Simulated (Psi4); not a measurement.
# A workflow on SiO2 (silicon dioxide molecule), part 2 of 3

Psi4 1.11.

**4. The doublet cation: a structure relaxation at U-wB97X-D/def2-SVP (density fitting) (run 3)**

Contents of calc.py:

```python
import psi4

psi4.set_memory('1600 MB')
psi4.set_num_threads(1)
psi4.core.set_output_file('o2si.out', False)

molecule = psi4.geometry("""
1 2
O      0.711680     1.203067     0.530213
Si     0.022928    -0.049195     0.028885
O     -0.666134    -1.301349    -0.472025
symmetry c1
""")

psi4.set_options({
    'basis': 'def2-SVP',
    'reference': 'uks',
})

e = psi4.optimize("wb97x-d")
print(f'wb97x-d energy: {e:.10f} Eh')
print(molecule.to_string(dtype='xyz', units='Angstrom'))
for k, v in sorted(psi4.core.scalar_variables().items()):
    print(f'{k:45s} {v:18.10f}')
```

Launch:

```sh
$ python calc.py
```

o2si.out:

```text
gradient() will perform analytic gradient computation.

   => Loading Basis Set <=

    Name: DEF2-SVP
    Role: ORBITAL
    Keyword: BASIS

   => WB97X-D: Empirical Dispersion <=

    Chai and Head-Gordon Dispersion Correction

        s6 =       1.000000

         ---------------------------------------------------------
                                   SCF
                              UKS Reference
                        1 Threads,   1525 MiB Core
         ---------------------------------------------------------

  ==> Geometry <==

    Molecular point group: c1
    Full point group: Cs

    Geometry (in Angstrom), charge = 1, multiplicity = 2:

       Center              X                  Y                   Z               Mass
    ------------   -----------------  -----------------  -----------------  -----------------
         O            0.126598577044     1.509228936318    -0.000000000000    15.994914619570
         SI           0.000137448667    -0.000034718827    -0.000000000000    27.976926534650
         O           -0.126838990409    -1.509168209138     0.000000000000    15.994914619570

  Running in c1 symmetry.

  Rotational constants: A = 16430039.63541  B =      0.22974  C =      0.22974 [cm^-1]
  Rotational constants: A = 492560196733.77551  B =   6887.49777  C =   6887.49767 [MHz]
  Nuclear repulsion =   89.447702419386644

  Charge       = 1
  Multiplicity = 2
  Electrons    = 29
  Nalpha       = 15
  Nbeta        = 14

  ==> Algorithm <==

  SCF Algorithm Type is DF.
  DIIS enabled.
  MOM disabled.
  Fractional occupation disabled.
  Guess Type is SAD.
  Energy threshold   = 1.00e-08
  Density threshold  = 1.00e-08
  Integral threshold = 1.00e-12

  ==> Primary Basis <==

  Basis Set: DEF2-SVP
    Blend: DEF2-SVP
    Number of shells: 20
    Number of basis functions: 46
    Number of Cartesian functions: 49
    Spherical Harmonics?: true
    Max angular momentum: 2

  ==> DFT Potential <==

   => LibXC <=

    Version 7.1.2

   => Composite Functional: WB97X-D <=

    wB97X-D Hyb-GGA Exchange-Correlation Functional

    Deriv               =              1
    GGA                 =           TRUE
    Meta                =          FALSE

    Exchange Hybrid     =           TRUE
    MP2 Hybrid          =          FALSE

   => Exchange-Correlation Functionals <=

    1.0000   wB97X-D range-separated functional

   => Exact (HF) Exchange <=

    0.7780            HF,LR [omega = 0.2000]
    0.2220               HF

   => LibXC Density Thresholds  <==

    XC_HYB_GGA_XC_WB97X_D:  1.00E-14

   => Molecular Quadrature <=

    Radial Scheme          =       TREUTLER
    Pruning Scheme         =           NONE
    Nuclear Scheme         =       TREUTLER

    Blocking Scheme        =         OCTREE
    BS radius alpha        =              1
    Pruning alpha          =              1
    Radial Points          =             75
    Spherical Points       =            302
    Total Points           =          64652
    Total Blocks           =            570
    Max Points             =            255
    Max Functions          =             45
    Weights Tolerance      =       1.00E-15

   => Loading Basis Set <=

    Name: (DEF2-SVP AUX)
    Role: JKFIT
    Keyword: DF_BASIS_SCF

  ==> Integral Setup <==

  DFHelper Memory: AOs need 0.014 GiB; user supplied 1.047 GiB.
  SCF_SUBTYPE=INCORE selected. In-core MEM_DF algorithm will be used.
  Using in-core AOs.

  ==> MemDFJK: Density-Fitted J/K Matrices <==

    J tasked:                   Yes
    K tasked:                   Yes
    wK tasked:                  Yes
    Omega:                2.000E-01
    Memory [MiB]:              1072
    Algorithm:                 Core
    Schwarz Cutoff:           1E-12
    Mask sparsity (%):       1.6068
    Fitting Condition:        1E-10

   => Auxiliary Basis Set <=

  Basis Set: (DEF2-SVP AUX)
    Blend: DEF2-UNIVERSAL-JKFIT
    Number of shells: 88
    Number of basis functions: 282
    Number of Cartesian functions: 341
    Spherical Harmonics?: true
    Max angular momentum: 4

  Cached 100.0% of DFT collocation blocks in 0.070 [GiB].

  Minimum eigenvalue in the overlap matrix is 2.1305110534E-02.
  Reciprocal condition number of the overlap matrix is 6.4884406939E-03.
    Using symmetric orthogonalization.

  ==> Pre-Iterations <==

  SCF Guess: Superposition of Atomic Densities via on-the-fly atomic UHF (no occupation information).

   -------------------------
    Irrep   Nso     Nmo
   -------------------------
     A         46      46
   -------------------------
    Total      46      46
   -------------------------

  ==> Iterations <==

                           Total Energy        Delta E     RMS |[F,P]|

   @DF-UKS iter SAD:  -438.80447187161258   -4.38804e+02   0.00000e+00
[... 2 lines left out ...]
   @DF-UKS iter   3:  -439.19483562081848   -3.17329e-01   7.99917e-04 DIIS/ADIIS
[... 2 lines left out ...]
   @DF-UKS iter   6:  -439.19653956742246   -5.39923e-05   1.95248e-04 DIIS/ADIIS
[... 2 lines left out ...]
   @DF-UKS iter   9:  -439.19661028688557   -3.92487e-07   1.91878e-06 DIIS
[... 2 lines left out ...]
   @DF-UKS iter  12:  -439.19661030741179   -1.02489e-10   3.97066e-08 DIIS
[... 2 lines left out ...]
   @DF-UKS iter  15:  -439.19661030743708   -8.41283e-12   1.51004e-08 DIIS
[... 10 lines left out ...]
   @Spin Contamination Metric:   5.309144852E-02
[... 2 lines left out ...]
   @S   Expected:                5.000000000E-01
[... 45 lines left out ...]
  @DF-UKS Final Energy:  -439.19661030744192
[... 5 lines left out ...]
    Two-Electron Energy =                 274.2320988277756442
[... 2 lines left out ...]
    VV10 Nonlocal Energy =                  0.0000000000000000
[... 25 lines left out ...]
 Dipole Y            :          0.0006633           -0.0000005            0.0006628
[... 115 lines left out ...]
	                                 ==> Convergence Check <==
[... 8 lines left out ...]
	  Convergence Criteria     1.00e-06 *    3.00e-04 *             o    1.20e-03 *             o~
[... 128 lines left out ...]
   @DF-UKS iter   0:  -435.18465258699860   -4.35185e+02   5.32119e-02
[... 2 lines left out ...]
   @DF-UKS iter   3:  -439.18840388967982   -1.15360e+00   2.75585e-03 DIIS/ADIIS
[... 2 lines left out ...]
   @DF-UKS iter   6:  -439.19878100101579   -1.50966e-04   3.83663e-04 DIIS/ADIIS
[... 2 lines left out ...]
   @DF-UKS iter   9:  -439.19899867583507   -8.69212e-07   4.77863e-06 DIIS
[... 2 lines left out ...]
   @DF-UKS iter  12:  -439.19899887321128   -1.86697e-09   2.57934e-07 DIIS
[... 2 lines left out ...]
   @DF-UKS iter  15:  -439.19899887469364   -6.49038e-10   3.92655e-08 DIIS
[... 2 lines left out ...]
  Energy and wave function converged.
[... 10 lines left out ...]
   @S^2 Observed:                8.101273189E-01
[... 3 lines left out ...]
    Final Occupation by Irrep:
[... 11 lines left out ...]
    One-Electron Energy =                -772.5415195491782470
[... 2 lines left out ...]
    Empirical Dispersion Energy =          -0.0001518282269890
[... 25 lines left out ...]
 Dipole X            :          0.0004581            0.0000015            0.0004596
[... 42 lines left out ...]
    Weights Tolerance      =       1.00E-15
[... 48 lines left out ...]
	   Step    Total Energy     Delta E     Max Force     RMS Force      Max Disp      RMS Disp
[... 91 lines left out ...]
                           Total Energy        Delta E     RMS |[F,P]|
[... 3 lines left out ...]
   @DF-UKS iter   2:  -439.19908496529564   -4.42667e-06   3.16397e-05 DIIS
[... 2 lines left out ...]
   @DF-UKS iter   5:  -439.19908594743566   -6.87015e-08   1.56066e-06 DIIS
[... 2 lines left out ...]
   @DF-UKS iter   8:  -439.19908596181074   -1.34287e-09   1.11779e-07 DIIS
[... 2 lines left out ...]
   @DF-UKS iter  11:  -439.19908596191914   -2.37605e-11   3.31839e-08 DIIS
[... 2 lines left out ...]
  Energy and wave function converged.
[... 10 lines left out ...]
   @S^2 Observed:                8.117576091E-01
[... 3 lines left out ...]
    Final Occupation by Irrep:
[... 11 lines left out ...]
    One-Electron Energy =                -771.8595601699653344
[... 2 lines left out ...]
    Empirical Dispersion Energy =          -0.0001521469081565
[... 25 lines left out ...]
 Dipole X            :          0.0003418            0.0000011            0.0003429
[... 42 lines left out ...]
    Weights Tolerance      =       1.00E-15
[... 48 lines left out ...]
	   Step    Total Energy     Delta E     Max Force     RMS Force      Max Disp      RMS Disp
[... 85 lines left out ...]
                           Total Energy        Delta E     RMS |[F,P]|
[... 3 lines left out ...]
   @DF-UKS iter   2:  -439.19908690417003   -4.56672e-08   3.22010e-06 DIIS
[... 2 lines left out ...]
   @DF-UKS iter   5:  -439.19908691408796   -6.30052e-10   5.77862e-07 DIIS
[... 2 lines left out ...]
   @DF-UKS iter   8:  -439.19908691479037   -6.77005e-11   6.52528e-08 DIIS
[... 2 lines left out ...]
   @DF-UKS iter  11:  -439.19908691490087   -1.42677e-11   5.14154e-09 DIIS
[... 10 lines left out ...]
   @S^2 Expected:                7.500000000E-01
[... 2 lines left out ...]
   @S   Observed:                5.000000000E-01
[... 21 lines left out ...]
    Beta Occupied:

       1A    -66.690549     2A    -19.628596     3A    -19.628367
       4A     -5.823738     5A     -4.173914     6A     -4.172918
       7A     -4.167553     8A     -1.383643     9A     -1.356708
      10A     -0.860516    11A     -0.785666    12A     -0.770703
      13A     -0.734867    14A     -0.709020

    Beta Virtual:

      15A     -0.486538    16A     -0.343708    17A     -0.239809
      18A     -0.223884    19A      0.025940    20A      0.031637
      21A      0.186772    22A      0.187010    23A      0.187124
[... 7 lines of this table left out ...]
      45A      2.955869    46A      3.107460

    Final Occupation by Irrep:
              A
    DOCC [    14 ]
    SOCC [     1 ]
    NA   [    15 ]
    NB   [    14 ]

  @DF-UKS Final Energy:  -439.19908691490087

   => Energetics <=

    Nuclear Repulsion Energy =             87.4251384962677918
    One-Electron Energy =                -771.7908011331069247
    Two-Electron Energy =                 272.2325473934240563
    DFT Exchange-Correlation Energy =     -27.0658194966929884
    Empirical Dispersion Energy =          -0.0001521747928102
    VV10 Nonlocal Energy =                  0.0000000000000000
    Total Energy =                       -439.1990869149008745

  UHF NO Occupations:
  HONO-2 :   13  A 1.9987610
  HONO-1 :   14  A 1.9713715
  HONO-0 :   15  A 1.0000000
  LUNO+0 :   16  A 0.0286285
  LUNO+1 :   17  A 0.0012390
  LUNO+2 :   18  A 0.0009583
  LUNO+3 :   19  A 0.0001938

Computation Completed

Properties will be evaluated at   0.000000,   0.000000,   0.000000 [a0]

Properties computed using the SCF density matrix

 Multipole Moments:

 ------------------------------------------------------------------------------------
     Multipole            Electronic (a.u.)      Nuclear  (a.u.)        Total (a.u.)
 ------------------------------------------------------------------------------------

 L = 1.  Multiply by 2.5417464519 to convert [e a0] to [Debye]
 Dipole X            :          0.0002708            0.0000009            0.0002717
 Dipole Y            :         -0.0000041           -0.0000000           -0.0000041
 Dipole Z            :          0.0014159           -0.0000005            0.0014154
 Magnitude           :                                                    0.0014412

 ------------------------------------------------------------------------------------

	total time  =          1 seconds =       0.02 minutes

         ------------------------------------------------------------
                                   SCF GRAD
         ------------------------------------------------------------

  ==> Geometry <==

    Molecular point group: c1
    Full point group: C1

    Geometry (in Angstrom), charge = 1, multiplicity = 2:

       Center              X                  Y                   Z               Mass
    ------------   -----------------  -----------------  -----------------  -----------------
         O            0.000067111686    -0.000001233057     1.549582481093    15.994914619570
         SI           0.000067111686    -0.000001233057    -0.000040514161    27.976926534650
         O           -0.000184497665     0.000003389814    -1.549511617214    15.994914619570

  Nuclear repulsion =   87.425138496267792

   => Molecular Quadrature <=

    Radial Scheme          =       TREUTLER
    Pruning Scheme         =           NONE
    Nuclear Scheme         =       TREUTLER

    Blocking Scheme        =         OCTREE
    BS radius alpha        =              1
    Pruning alpha          =              1
    Radial Points          =             75
    Spherical Points       =            302
    Total Points           =          64654
    Total Blocks           =            558
    Max Points             =            256
    Max Functions          =             45
    Weights Tolerance      =       1.00E-15

  -Total Gradient:
     Atom            X                  Y                   Z
    ------   -----------------  -----------------  -----------------
       1       -0.000002705757    -0.000000035543    -0.000093179799
       2        0.000005566504     0.000000073104     0.000048311869
       3       -0.000002699903    -0.000000035555     0.000044884908

	total time  =          0 seconds =       0.00 minutes

    			-----------------------------------------

    			 OPTKING 3.0: for geometry optimizations

    			        with contributions from

    			-----------------------------------------

	                            ===> Fragment 1 <==

	 Z (Atomic Numbers)          Masses                          Geom
	       8.000000            15.994915          0.00012682 -0.00000233  2.92828650
	      14.000000            27.976927          0.00012682 -0.00000233 -0.00007656
	       8.000000            15.994915         -0.00034865  0.00000641 -2.92815258

	 - Coordinate -           - BOHR/RAD -       - ANG/DEG -
	 R(1,2)           =         2.928363           1.549623
	 R(2,3)           =         2.928076           1.549471
	 L(1,2,3)         =         3.141430         179.990695
	 l(1,2,3)         =         3.141593         180.000000

	        --- Internal Coordinate Step in ANG or DEG, aJ/ANG or AJ/DEG ---
	-------------------------------------------------------------------------------
	           Coordinate      Previous         Force          Change          New
	           ----------      --------        ------          ------        ------
	               R(1,2)       1.54962        0.00077        0.00008       1.54970
	               R(2,3)       1.54947        0.00037        0.00004       1.54952
	             L(1,2,3)     179.99069        0.00000        0.00187     179.99256
	             l(1,2,3)     180.00000        0.00000        0.00006     180.00006
	-------------------------------------------------------------------------------

	                                 ==> Convergence Check <==

	Measures of convergence in internal coordinates in au.

	Criteria marked as inactive (o), active & met (*), and active & unmet ( ).

	----------------------------------------------------------------------------------------------
	   Step    Total Energy     Delta E     Max Force     RMS Force      Max Disp      RMS Disp
	----------------------------------------------------------------------------------------------
	  Convergence Criteria     1.00e-06 *    3.00e-04 *             o    1.20e-03 *             o
	----------------------------------------------------------------------------------------------
	     4    -439.19908691   -9.53e-07 *    9.32e-05 *    5.19e-05 o    1.52e-04 *    8.84e-05 o  ~
	----------------------------------------------------------------------------------------------

Next Geometry in Ang
	Fragment 1 (Ang)

	    O   0.0000755473  -0.0000011247   1.5496509430
	   Si   0.0000502488  -0.0000014499  -0.0000524178
	    O  -0.0001760704   0.0000034983  -1.5495681754

    Final optimized geometry and variables:
    Molecular point group: c1
    Full point group: C1

    Geometry (in Angstrom), charge = 1, multiplicity = 2:

    O            0.000067111686    -0.000001233057     1.549582481093
    SI           0.000067111686    -0.000001233057    -0.000040514161
    O           -0.000184497665     0.000003389814    -1.549511617214

[set-up sections that repeat, and orbital energies of the middle runs, are left out above]
```

On the terminal:

```text
Some dependencies such as QCElemental have not yet finished migration to pydantic v2. If issues are encountered please downgrade pydantic or upgrade QCElemental as appropriate
Optimizer: Optimization complete!
wb97x-d energy: -439.1990869149 Eh
3
1 2 O2Si
O                     0.000067111686    -0.000001233057     1.549582481093
Si                    0.000067111686    -0.000001233057    -0.000040514161
O                    -0.000184497665     0.000003389814    -1.549511617214

CURRENT ENERGY                                   -439.1990869149
CURRENT REFERENCE ENERGY                         -439.1990869149
DD SOLVATION ENERGY                                 0.0000000000
DFT FUNCTIONAL TOTAL ENERGY                      -439.1989347401
DFT TOTAL ENERGY                                 -439.1990869149
DFT VV10 ENERGY                                     0.0000000000
DFT XC ENERGY                                     -27.0658194967
DISPERSION CORRECTION ENERGY                       -0.0001521748
GRID ELECTRONS ALPHA                               15.0000080815
GRID ELECTRONS BETA                                14.0000051709
GRID ELECTRONS TOTAL                               29.0000132525
NUCLEAR REPULSION ENERGY                           87.4251384963
ONE-ELECTRON ENERGY                              -771.7908011331
OPTIMIZATION ITERATIONS                             4.0000000000
PCM POLARIZATION ENERGY                             0.0000000000
PE ENERGY                                           0.0000000000
SCF ITERATION ENERGY                             -439.1990869149
SCF ITERATIONS                                     11.0000000000
SCF TOTAL ENERGY                                 -439.1990869149
TWO-ELECTRON ENERGY                               272.2325473934
WB97X-D DISPERSION CORRECTION ENERGY               -0.0001521748
XC GRID RADIAL POINTS                              75.0000000000
XC GRID SPHERICAL POINTS                          302.0000000000
XC GRID TOTAL POINTS                            64654.0000000000
```

Run time: 9 s. Hardware: 1 thread of Intel Xeon 6975P-C (Granite Rapids), shared host; peak memory 0.31 GiB.

Step by step:

| step | energy from the first frame kept (eV) | largest force (eV/Å) |
| --- | --- | --- |
| 0 | 0.0000 | 1.9946 |
| 1 | -0.0650 | 0.3543 |
| 2 | -0.0674 | 0.0361 |
| 3 | -0.0674 | 0.0048 |

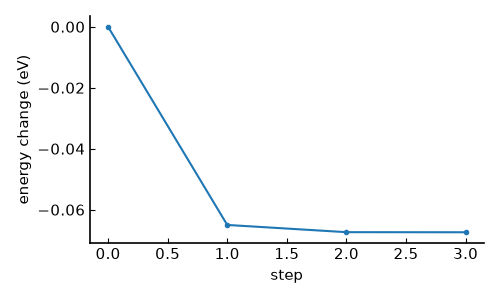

Energy along the run.

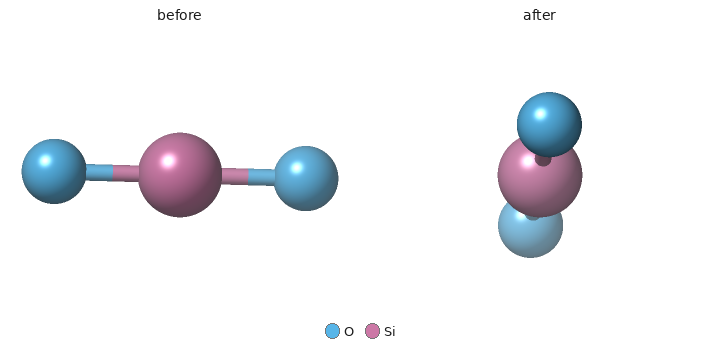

Before and after, at one scale.

After the run. Bond lengths: O1–Si2 1.550 Å, Si2–O3 1.549 Å. Angles: O1–Si2–O3 180.0°.

**5. A single-point energy at wB97X-D/def2-SVP (density fitting) (run 4)**

Contents of input.dat:

```
memory 1600 MB

molecule system {
  0 1
  O      0.938558    -0.914119     0.931511
  Si     0.022868    -0.049145     0.028925
  O     -0.892907     0.815749    -0.873392
}

set basis def2-SVP

e = energy('wb97x-d')
```

Launch:

```sh
$ psi4 -n 1 input.dat output.dat
```

output.dat, cut to the lines that bear on the results:

```text
[...]
  Running in c1 symmetry.
[...]
  Nuclear repulsion =   87.425148100316335
[...]
  Multiplicity = 1
[...]
  Nalpha       = 15
  Nbeta        = 15
[...]
    Number of basis functions: 46
[...]
   @DF-RKS iter   1:  -439.28271058199573   -5.53885e-01   2.02532e-02 ADIIS/DIIS
[...]
   @DF-RKS iter   9:  -439.65195421509605   -1.98542e-08   6.69855e-07 DIIS
[...]
  @DF-RKS Final Energy:  -439.65195421509605
   => Energetics <=
    Nuclear Repulsion Energy =             87.4251481003163349
    One-Electron Energy =                -781.7929790950112192
    Two-Electron Energy =                 281.9984629965352951
    DFT Exchange-Correlation Energy =     -27.2824340421511664
    Empirical Dispersion Energy =          -0.0001521747852337
    VV10 Nonlocal Energy =                  0.0000000000000000
    Total Energy =                       -439.6519542150960547
[...]
```

Run time: 1.9 s. Hardware: 1 thread of Intel Xeon 6975P-C (Granite Rapids), shared host; peak memory 0.28 GiB.

(Part 2 of 3 ends here.)
